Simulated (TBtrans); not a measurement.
# What passes: BN in line between two W chains

The transmission of BN in line between two W chains, at zero bias (PBE in SIESTA and TBtrans, SZP basis). The grey steps count the channels that the perfect lead has open at each energy, the most that could pass. Where they leave the plot they lie above its upper end. Spin–orbit coupling is left out. Both spins are treated alike.

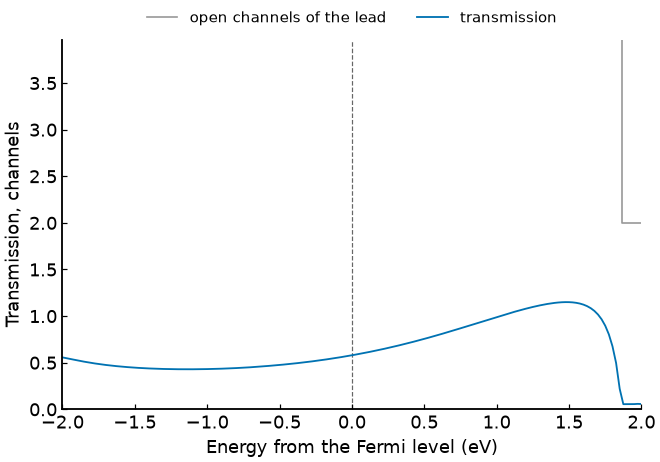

At the Fermi level the lead offers six channels for each spin, of which 0.579 gets through. That makes a conductance of 0.579 G₀ (G₀ = 2e²/h). The leads are straight, evenly spaced chains, which a free chain of such atoms needn't be.

Unless a measurement is named, the values are calculated.

Cost of the run (TBtrans, transmission, PBE, BW12N, 14 atoms, k-mesh 1×1×2, basis SZP, transverse mesh 1×1): 1.4 s of wall time on 4 MPI ranks of Arm Neoverse V1, shared host. The earlier runs whose files it reads are not counted.
